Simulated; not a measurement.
# 2H-WS2 bilayer (2H stacking) in a perpendicular field, part 2 of 3

Wanted: the out-of-plane response of the 2H-WS2 bilayer (2H stacking). A positive field points along +c.

Plane-wave DFT, PBE-D3(BJ), built-in PAW.

So far. Step 2 (Relaxing the slab): The lattice constant a goes from 3.180 to 3.157 Å.

### Step 3. Atoms held, field 0, start network

A sawtooth potential applies the field, turning back in the middle of the vacuum. With the dipole correction the typed value is the field outside the slab. The induced dipole is small, so the SCF threshold is tight.

The cell differs from the one that the last finished run ended in (c 50.951 → 27.234 Å).

input.yaml reads:

```yaml
crystal:
  lattice:
    - [3.1567944301, 0.0, 0.0]
    - [-1.5783972151, 2.733864171, 0.0]
    - [0.0, 0.0, 27.2343582504]
  atoms:
    - { symbol: S, position: [0.3333333333, 0.6666666667, 0.3304649192] }
    - { symbol: W, position: [0.0, 0.0, 0.3883523795] }
    - { symbol: S, position: [0.3333333333, 0.6666666667, 0.4461693152] }
    - { symbol: S, position: [0.0, 0.0, 0.5538306848] }
    - { symbol: W, position: [0.3333333333, 0.6666666667, 0.6116476205] }
    - { symbol: S, position: [0.0, 0.0, 0.6695350808] }
kpoints:
  mp_grid: { grid: [18, 18, 1] }
  band_path:
    path: [[0, 0, 0], [0.5, 0, 0], [0.33333333, 0.33333333, 0], [0, 0, 0]]
    npoints: 16
hamiltonian:
  xc: pbe
  dispersion: d3bj
scf:
  occupations: { method: fermi_dirac, width: 0.02585 }
  convergence: { dr2_threshold: 1.0e-10 }
efield:
  axis: 3
  dipole_correction: true
  ramp_position: 0.97
  ramp_width: 0.06
  amplitude: 0
output:
  dos: { projected: true, e_range: [-6, 5] }
  write_potential: true
  write_density: true
  volumetric_format: npy
  elf: true
```

Command:

```bash
$ dft run input.yaml --threads 2 --pin off --max-ram 4096MiB --backend cpu --events-out ev --progress --plain --runs-dir out
```

Numbers of over 12 decimals in the logs are rounded to 6 here.

The program printed:

```text
[...]
Crystal: 6 atoms, lattice volume = 235.039 Å³
Basis set: ecut = 420 eV, 4531 PW (Γ)
Bands: 32, of which v1, the nominal top of the filled ones, is band 26 counted from 1 (25 counted from 0)
Symmetry: 6 space group operations
k-points: 37 of 324 (time reversal used)
[...]
SCF iter   1: F=—  HF=-24384.997610 eV  |F-HF|=—  |Δ(HF+E_count)|=         —  Δρ=3.72e-3  dr2=4.15e-2  ethr=1.77e-3  p=0.000 e·Å  D=1.59e-13 V/Å  ΔV_dip=-0.00 eV  dr2_dipole=1.51e-8  V_vac-E_F(+/−)=4.77/4.77 eV  ⟨swp⟩=8.9  Hψ=6451  notcnv=0
efield: sawtooth ramp at fractional position 0.9700 (set: `efield.ramp_position`, or a place that a band, a saddle search or an elastic batch's reference lends), width 0.0600; the density the first Hamiltonian is built on has a dipole p = 0.000 e·Å; the dipole correction subtracts the counter field D = 1.59e-13 V/Å, which shifts the + side's vacuum level by -0.00 eV against the − side's; the planar-averaged density in the ramp window peaks in size at 1.6e-5 e/Å³
[...]
SCF iter   2: F=—  HF=-24385.002059 eV  |F-HF|=—  |Δ(HF+E_count)|=   4.45e-3  Δρ=2.05e-3  dr2=1.34e-2  ethr=7.97e-5  p=-0.000 e·Å  D=-1.73e-5 V/Å  ΔV_dip=0.00 eV  dr2_dipole=4.21e-8  V_vac-E_F(+/−)=4.75/4.75 eV  ⟨swp⟩=3.4  Hψ=2444  notcnv=0  defer=46
[...]
SCF iter  12: F=-24385.006255 eV  HF=-24385.006255 eV  |F-HF|=0.00e0  |Δ(HF+E_count)|=  3.64e-12  Δρ=8.13e-8  dr2=2.93e-11  ethr=1.00e-12  p=0.000 e·Å  D=6.58e-9 V/Å  ΔV_dip=-0.00 eV  dr2_dipole=1.83e-14  V_vac-E_F(+/−)=4.61/4.61 eV  ⟨swp⟩=2.4  Hψ=2315  notcnv=0
SCF 1 converged in 12 iterations: F = -24385.006255 eV  dr2 = 2.93e-11
[...]
NSCF: frozen V_eff on 49 k-points
efield: sawtooth ramp at fractional position 0.9700 (kept from the solve that this one continues, or follows in the run), width 0.0600; the density the first Hamiltonian is built on has a dipole p = 0.000 e·Å; the dipole correction subtracts the counter field D = 6.58e-9 V/Å, which shifts the + side's vacuum level by -0.00 eV against the − side's; the planar-averaged density in the ramp window peaks in size at 4.4e-7 e/Å³
[...]
SCF converged after 12 iterations
Free energy (F): -24385.006255 eV
[...]
Internal energy: -24385.006255 eV  (E = F + TS)
E sigma→0 (E₀):  -24385.006255 eV
Fermi energy:    2.990034 eV
Dipole field:    D = -0.000000 V/Å  (p = -0.000000 e·Å, saw-weighted, corrected)
Work function:   Φ+ = 4.6114 eV   Φ− = 4.6114 eV
Levels:          The Fermi level and band energies are counted from a zero that moves with the ramp; work functions are not
[...]
--- Band table (eV; the first three rows and the last of 37) ---
  k-point 0: bands = [... 22 lower, 0.3578, 0.3578, 1.5847, 2.3351, 4.8326, 4.8326, 4.8505, 4.8505, ... 2 higher]
  k-point 1: bands = [... 22 lower, 0.3843, 0.6131, 1.5789, 2.2623, 4.7918, 4.8044, 4.8379, 4.8527, ... 2 higher]
  k-point 2: bands = [... 22 lower, 0.3975, 0.7549, 1.5389, 2.0312, 4.5168, 4.6316, 4.7092, 4.7328, ... 2 higher]
  k-point 36: bands = [... 22 lower, -0.4845, -0.4845, 1.8412, 1.9616, 3.8411, 3.8411, 4.8331, 5.5093, ... 2 higher]
```

Run time: 49 s. Hardware: 2 threads of Intel Xeon at 2.50GHz (Skylake/Cascade Lake), shared host; peak memory 0.64 GiB; 90 s of CPU time.

This step gave:

```
gap on the k-mesh                  : 1.352 eV
dipole along the normal            : -2.09e-7 e·Å
gap along the path                 : 1.352 eV
smallest direct gap along the path : 1.880 eV
ionisation energy, upper face      : 5.266 eV
electron affinity, upper face      : 3.914 eV
gap, the smaller of path and mesh  : 1.352 eV
```

Running mean over a fixed 2.7 Å (it still follows the layers) of the planar mean; the ramp of the sawtooth is left out. Electron's electrostatic potential energy less the Fermi level against z:

```
z (Å)  electron's electrostatic potential energy less the Fermi level (eV)
    4                                                                 4.61
    6                                                                 4.58
    8                                                               -0.686
   10                                                                -12.0
   12                                                                -7.61
   14                                                                -1.53
   16                                                                -12.0
   18                                                                -8.24
   20                                                                 3.06
   22                                                                 4.61
   24                                                                 4.61
```

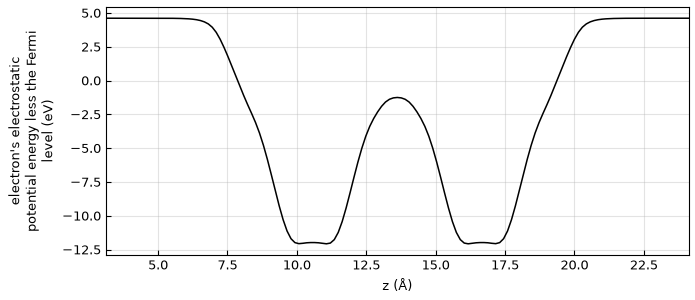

Electron's electrostatic potential energy less the Fermi level, plotted against z.

The density of states has structure finer than the step of the table below, so its rows give means over 0.25 eV, whole bins alone (the curve runs from -6 to 1.55 eV). Peaks (eV: height): -5.640: 8.80, -5.310: 18.4, -4.480: 20.7, -4.320: 10.8, -3.270: 10.8, -1.950: 9.04, 1.530: 13.7.

The density of states by energy, zero at the Fermi level of the run, which the smearing sets inside the gap; means over each step:

```
energy (eV)  density of states (states/eV a cell)
      -5.75                                  4.11
      -5.50                                  5.48
      -5.25                                  6.68
      -5.00                                  2.49
      -4.75                                  4.32
      -4.50                                  7.71
      -4.25                                  4.90
      -4.00                                  3.04
      -3.75                                  3.23
      -3.50                                  4.07
      -3.25                                  8.85
      -3.00                                  5.31
      -2.75                                  5.04
      -2.50                                  3.62
      -2.25                                  3.05
      -2.00                                  5.70
      -1.75                                  4.24
      -1.50                                  2.94
      -1.25                                  1.19
      -1.00                                 0.379
      -0.75                                 0.240
      -0.50                                     0
      -0.25                                     0
       0.00                                     0
       0.25                                     0
       0.50                                     0
       0.75                                 0.911
       1.00                                  2.68
       1.25                                  4.20
```

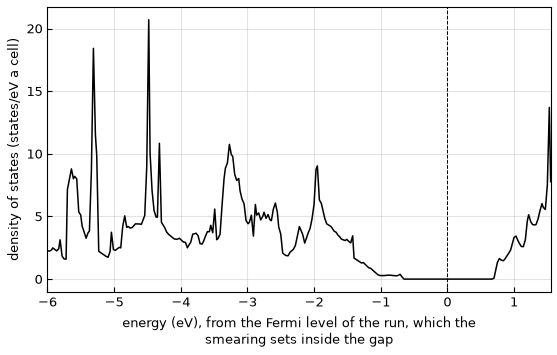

Density of states against energy.

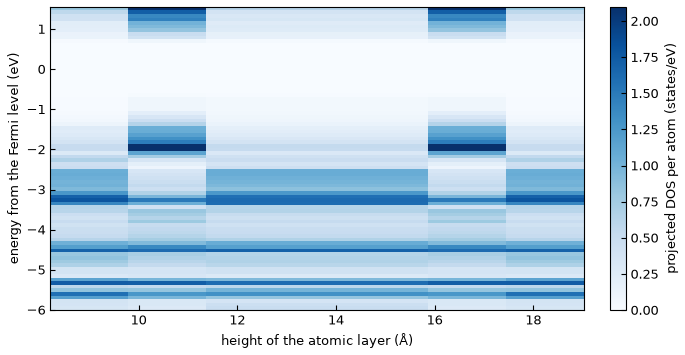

Projected DOS per atom over height of the atomic layer and energy from the Fermi level. Layers: S W S S W S from below.

Electronic bands along the path, in eV, zero at the Fermi level of the run, which the smearing sets inside the gap:

```
point  band 23  band 24  band 25  band 26  band 27  band 28  band 29  band 30
    Γ    -2.63    -2.63    -1.41    -0.65     1.84     1.84     1.86     1.86
    M    -2.36    -2.24    -2.10    -1.99     1.87     1.90     2.22     2.38
    K    -3.47    -3.47    -1.15    -1.03     0.85     0.85     1.84     2.52
    Γ    -2.63    -2.63    -1.41    -0.65     1.84     1.84     1.86     1.86
```

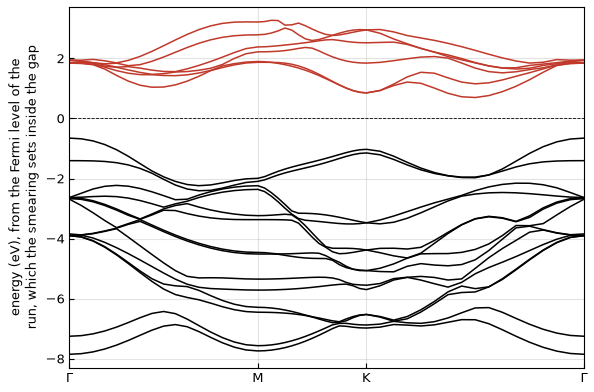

Electronic bands along the path; lines of filled and empty bands in two colours.

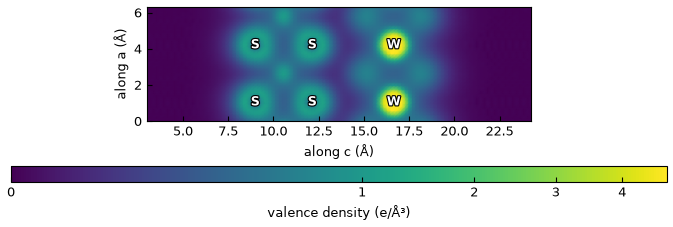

Valence density in the ca plane at fractional y = 0.667, with atoms of S and W within 0.2 Å of it. It is the smooth field of the valence electrons, not physical close to the nuclei. The colour scale is stretched toward low values. The far vacuum is left out of the map.

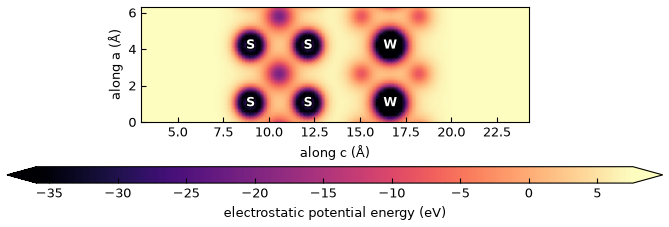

Electrostatic potential energy in the ca plane at fractional y = 0.667, with atoms of S and W within 0.2 Å of it. With pseudopotentials it is smooth inside the atoms' cores, unlike the true potential. The far vacuum is left out of the map.

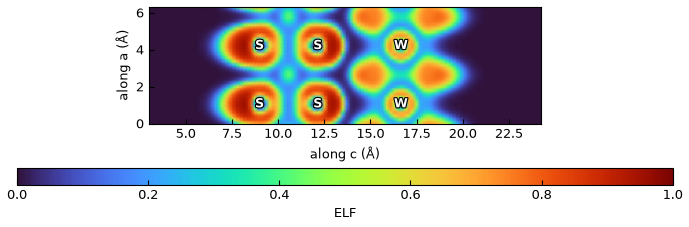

ELF in the ca plane at fractional y = 0.667, with atoms of S and W within 0.2 Å of it. It is the smooth field of the valence electrons, not physical close to the nuclei. The far vacuum is left out of the map.

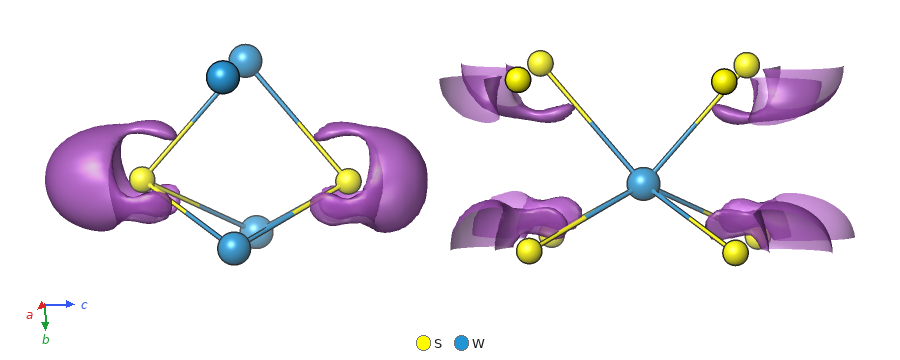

Surface of ELF = 0.85. Bonds to atoms that aren't drawn are left out.

The gap is 1.35 eV, with the valence edge 5.27 eV and the conduction edge 3.91 eV under the upper vacuum level. Spin-orbit coupling, left out in this run, matters for the bands of elements this heavy.

### Step 4. Atoms held, field 0.05 V/Å

input.yaml, as its differences from that of step 3:

```diff
@@ -28,5 +28,4 @@
   ramp_width: 0.06
-  amplitude: 0
+  amplitude: 0.05
 output:
-  dos: { projected: true, e_range: [-6, 5] }
   write_potential: true
@@ -34,2 +33 @@
   volumetric_format: npy
-  elf: true
```

The program printed:

```text
[...]
Crystal: 6 atoms, lattice volume = 235.039 Å³
Basis set: ecut = 420 eV, 4531 PW (Γ)
Bands: 32, of which v1, the nominal top of the filled ones, is band 26 counted from 1 (25 counted from 0)
Symmetry: 6 space group operations
k-points: 37 of 324 (time reversal used)
[...]
k-point 0: bands = [... 22 lower, 0.3698, 0.3698, 1.5842, 2.3356, 4.8188, 4.8188, 4.8617, 4.8617, ... 2 higher]
  k-point 1: bands = [... 22 lower, 0.3828, 0.6145, 1.5784, 2.2629, 4.7738, 4.8163, 4.8340, 4.8494, ... 2 higher]
  k-point 2: bands = [... 22 lower, 0.3962, 0.7558, 1.5382, 2.0320, 4.5122, 4.6326, 4.7092, 4.7289, ... 2 higher]
  k-point 36: bands = [... 22 lower, -0.5045, -0.4642, 1.8368, 1.9658, 3.8178, 3.8643, 4.8322, 5.5100, ... 2 higher]
[key lines of the parts left out:]
SCF converged after 14 iterations
Free energy (F): -24385.006868 eV
Fermi energy:    2.989688 eV
Dipole field:    D = 0.018858 V/Å  (p = 0.024495 e·Å, saw-weighted, corrected)
```

Run time: 55 s. Hardware: 2 threads; peak memory 0.62 GiB; 99 s of CPU time.

The dipole is 0.0245 e·Å, and the gap 1.350 eV.

### Step 5. Single point, field -0.05 V/Å

input.yaml, as its differences from that of step 4:

```diff
@@ -28,3 +28,3 @@
   ramp_width: 0.06
-  amplitude: 0.05
+  amplitude: -0.05
 output:
```

The program printed:

```text
[...]
Crystal: 6 atoms, lattice volume = 235.039 Å³
Basis set: ecut = 420 eV, 4531 PW (Γ)
Bands: 32, of which v1, the nominal top of the filled ones, is band 26 counted from 1 (25 counted from 0)
Symmetry: 6 space group operations
k-points: 37 of 324 (time reversal used)
[...]
k-point 0: bands = [... 22 lower, 0.3698, 0.3698, 1.5842, 2.3356, 4.8188, 4.8188, 4.8617, 4.8617, ... 2 higher]
  k-point 1: bands = [... 22 lower, 0.3828, 0.6146, 1.5784, 2.2629, 4.7738, 4.8163, 4.8340, 4.8494, ... 2 higher]
  k-point 2: bands = [... 22 lower, 0.3962, 0.7558, 1.5382, 2.0320, 4.5122, 4.6326, 4.7092, 4.7289, ... 2 higher]
  k-point 36: bands = [... 22 lower, -0.5045, -0.4642, 1.8368, 1.9658, 3.8178, 3.8643, 4.8322, 5.5100, ... 2 higher]
[key lines of the parts left out:]
SCF converged after 14 iterations
Free energy (F): -24385.006868 eV
Fermi energy:    2.989691 eV
Dipole field:    D = -0.018858 V/Å  (p = -0.024495 e·Å, saw-weighted, corrected)
```

Run time: 53 s. Hardware: 2 threads; peak memory 0.62 GiB.

The dipole is -0.0245 e·Å, and the gap 1.350 eV.

### Step 6. Single point, field 0.1 V/Å

input.yaml, as its differences from that of step 5:

```diff
@@ -26,5 +26,5 @@
   dipole_correction: true
-  ramp_position: 0.97
-  ramp_width: 0.06
-  amplitude: -0.05
+  ramp_position: 0.9541
+  ramp_width: 0.0918
+  amplitude: 0.1
 output:
```

The program printed:

```text
[...]
Crystal: 6 atoms, lattice volume = 235.039 Å³
Basis set: ecut = 420 eV, 4531 PW (Γ)
Bands: 32, of which v1, the nominal top of the filled ones, is band 26 counted from 1 (25 counted from 0)
Symmetry: 6 space group operations
k-points: 37 of 324 (time reversal used)
[...]
k-point 0: bands = [... 22 lower, 0.3905, 0.3905, 1.5827, 2.3372, 4.7976, 4.7976, 4.8721, 4.8721, ... 2 higher]
  k-point 1: bands = [... 22 lower, 0.3785, 0.6189, 1.5770, 2.2646, 4.7498, 4.8046, 4.8405, 4.8495, ... 2 higher]
  k-point 2: bands = [... 22 lower, 0.3926, 0.7585, 1.5361, 2.0344, 4.4997, 4.6331, 4.7111, 4.7183, ... 2 higher]
  k-point 36: bands = [... 22 lower, -0.5243, -0.4437, 1.8250, 1.9771, 3.7943, 3.8873, 4.8295, 5.5121, ... 2 higher]
[key lines of the parts left out:]
SCF converged after 14 iterations
Free energy (F): -24385.008705 eV
Fermi energy:    2.988685 eV
Dipole field:    D = 0.037715 V/Å  (p = 0.048988 e·Å, saw-weighted, corrected)
```

Elapsed: 51 s, on 2 threads; peak memory 0.61 GiB; 94 s of CPU time.

The dipole is 0.0490 e·Å, and the gap 1.345 eV.

### Step 7. Single point, field -0.1 V/Å

input.yaml, as its differences from that of step 6:

```diff
@@ -28,3 +28,3 @@
   ramp_width: 0.0918
-  amplitude: 0.1
+  amplitude: -0.1
 output:
```

The program printed:

```text
[...]
Crystal: 6 atoms, lattice volume = 235.039 Å³
Basis set: ecut = 420 eV, 4531 PW (Γ)
Bands: 32, of which v1, the nominal top of the filled ones, is band 26 counted from 1 (25 counted from 0)
Symmetry: 6 space group operations
k-points: 37 of 324 (time reversal used)
[...]
k-point 0: bands = [... 22 lower, 0.3905, 0.3905, 1.5827, 2.3372, 4.7976, 4.7976, 4.8721, 4.8721, ... 2 higher]
  k-point 1: bands = [... 22 lower, 0.3785, 0.6189, 1.5770, 2.2646, 4.7498, 4.8046, 4.8405, 4.8495, ... 2 higher]
  k-point 2: bands = [... 22 lower, 0.3926, 0.7585, 1.5361, 2.0344, 4.4997, 4.6331, 4.7111, 4.7183, ... 2 higher]
  k-point 36: bands = [... 22 lower, -0.5243, -0.4437, 1.8250, 1.9771, 3.7943, 3.8873, 4.8295, 5.5121, ... 2 higher]
[key lines of the parts left out:]
SCF converged after 15 iterations
Free energy (F): -24385.008705 eV
Fermi energy:    2.988683 eV
Dipole field:    D = -0.037721 V/Å  (p = -0.048996 e·Å, saw-weighted, corrected)
```

It took 52 s on 2 threads; peak memory 0.63 GiB; 96 s of CPU time.

The dipole is -0.0490 e·Å, and the gap 1.345 eV.

### Step 8. Atoms held, field 0.2 V/Å

input.yaml, as its differences from that of step 7:

```diff
@@ -28,3 +28,3 @@
   ramp_width: 0.0918
-  amplitude: -0.1
+  amplitude: 0.2
 output:
```

The program printed:

```text
[...]
Crystal: 6 atoms, lattice volume = 235.039 Å³
Basis set: ecut = 420 eV, 4531 PW (Γ)
Bands: 32, of which v1, the nominal top of the filled ones, is band 26 counted from 1 (25 counted from 0)
Symmetry: 6 space group operations
k-points: 37 of 324 (time reversal used)
[...]
k-point 0: bands = [... 22 lower, 0.4348, 0.4348, 1.5770, 2.3435, 4.7518, 4.7518, 4.8572, 4.8572, ... 2 higher]
  k-point 1: bands = [... 22 lower, 0.3630, 0.6348, 1.5711, 2.2714, 4.6996, 4.7624, 4.8104, 4.8511, ... 2 higher]
  k-point 2: bands = [... 22 lower, 0.3785, 0.7687, 1.5282, 2.0439, 4.4608, 4.6188, 4.6847, 4.7307, ... 2 higher]
  k-point 36: bands = [... 22 lower, -0.5628, -0.4024, 1.7894, 2.0107, 3.7468, 3.9328, 4.8190, 5.5202, ... 2 higher]
[key lines of the parts left out:]
SCF converged after 15 iterations
Free energy (F): -24385.016055 eV
Fermi energy:    2.984768 eV
Dipole field:    D = 0.075453 V/Å  (p = 0.098007 e·Å, saw-weighted, corrected)
```

Wall time 56 s (2 threads); peak memory 0.62 GiB.

The dipole is 0.0980 e·Å, and the gap 1.325 eV.

### Step 9. Atoms held, field -0.2 V/Å

input.yaml, as its differences from that of step 8:

```diff
@@ -28,3 +28,3 @@
   ramp_width: 0.0918
-  amplitude: 0.2
+  amplitude: -0.2
 output:
```

The program printed:

```text
[...]
Crystal: 6 atoms, lattice volume = 235.039 Å³
Basis set: ecut = 420 eV, 4531 PW (Γ)
Bands: 32, of which v1, the nominal top of the filled ones, is band 26 counted from 1 (25 counted from 0)
Symmetry: 6 space group operations
k-points: 37 of 324 (time reversal used)
[...]
k-point 0: bands = [... 22 lower, 0.4348, 0.4348, 1.5770, 2.3435, 4.7518, 4.7518, 4.8572, 4.8572, ... 2 higher]
  k-point 1: bands = [... 22 lower, 0.3630, 0.6348, 1.5711, 2.2714, 4.6996, 4.7624, 4.8103, 4.8511, ... 2 higher]
  k-point 2: bands = [... 22 lower, 0.3785, 0.7687, 1.5282, 2.0439, 4.4608, 4.6188, 4.6847, 4.7307, ... 2 higher]
  k-point 36: bands = [... 22 lower, -0.5628, -0.4024, 1.7894, 2.0107, 3.7468, 3.9328, 4.8190, 5.5202, ... 2 higher]
[key lines of the parts left out:]
SCF converged after 15 iterations
Free energy (F): -24385.016055 eV
Fermi energy:    2.984766 eV
Dipole field:    D = -0.075453 V/Å  (p = -0.098007 e·Å, saw-weighted, corrected)
```

Elapsed: 54 s, on 2 threads; peak memory 0.62 GiB; 1.7 min of CPU time.

The dipole is -0.0980 e·Å, and the gap 1.325 eV.

### Step 10. Atoms held, field 0.3 V/Å

input.yaml, as its differences from that of step 9:

```diff
@@ -26,5 +26,5 @@
   dipole_correction: true
-  ramp_position: 0.9541
-  ramp_width: 0.0918
-  amplitude: -0.2
+  ramp_position: 0.9515
+  ramp_width: 0.0971
+  amplitude: 0.3
 output:
```

The program printed:

```text
[...]
Crystal: 6 atoms, lattice volume = 235.039 Å³
Basis set: ecut = 420 eV, 4531 PW (Γ)
Bands: 32, of which v1, the nominal top of the filled ones, is band 26 counted from 1 (25 counted from 0)
Symmetry: 6 space group operations
k-points: 37 of 324 (time reversal used)
[...]
k-point 0: bands = [... 22 lower, 0.4789, 0.4789, 1.5675, 2.3534, 4.7038, 4.7038, 4.8183, 4.8183, ... 2 higher]
  k-point 1: bands = [... 22 lower, 0.3932, 0.6571, 1.5615, 2.2822, 4.6474, 4.7174, 4.7701, 4.8021, ... 2 higher]
  k-point 2: bands = [... 22 lower, 0.3565, 0.7835, 1.5156, 2.0586, 4.4126, 4.5874, 4.6429, 4.7658, ... 2 higher]
  k-point 36: bands = [... 22 lower, -0.5996, -0.3610, 1.7465, 2.0497, 3.6986, 3.9772, 4.8019, 5.5329, ... 2 higher]
[key lines of the parts left out:]
SCF converged after 13 iterations
Free energy (F): -24385.028307 eV
Fermi energy:    2.978372 eV
Dipole field:    D = 0.113202 V/Å  (p = 0.147039 e·Å, saw-weighted, corrected)
```

Elapsed: 52 s, on 2 threads; peak memory 0.62 GiB.

The dipole is 0.147 e·Å, and the gap 1.293 eV.

[end of part 2 of 3]

[Logs are printed without paths, hosts, clocks, repeated set-up lines and the standing remarks that a program may print on its own settings, such as how far it seeks lower states.]

[Hosts, paths, dates, database ids (printed as entryN), source tags and the programs' standing remarks are cut or masked in the printed files.]

[Maps of the electrostatic potential energy from the program leave out the sawtooth potential of an applied field or a dipole correction, so their vacuum need not be flat; planar profiles and work functions include it.]
